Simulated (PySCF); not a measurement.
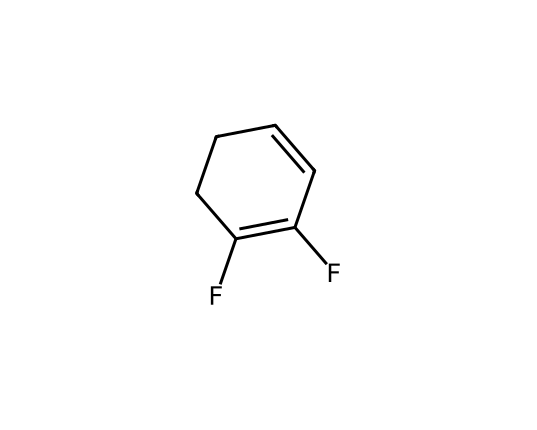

Structural formula above. The geometry was computed by an optimisation with GFN2-xTB. No frequency run is at hand to confirm it as a minimum.

Describe the 3D structure.

Formula C₆H₆F₂. SMILES: `FC1=C(F)CCC=C1`. Independent rings (smallest set): 1 of 6 members. Among its groups: alkene, C–F bond. The point group is C1. Coordination: 4 C trigonal planar; 2 C tetrahedral.

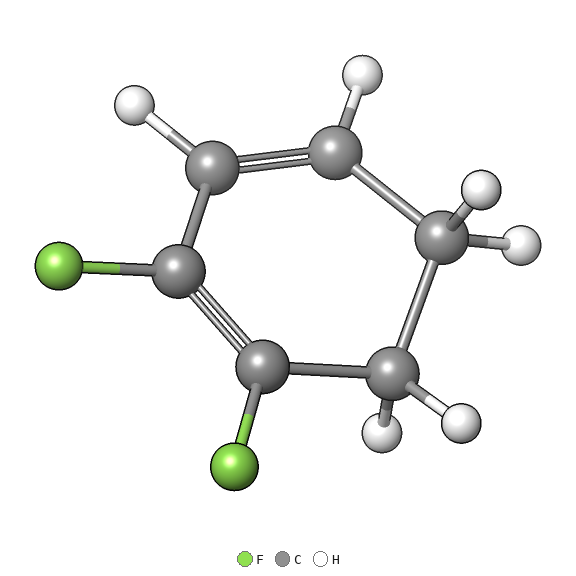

Run time: the TDDFT CAM-B3LYP/def2-SVPD run behind this (14 atoms in its input) took 80 s of wall time on one thread of Arm Neoverse N1, with a peak memory of 0.96 GiB. The host was shared with other jobs.
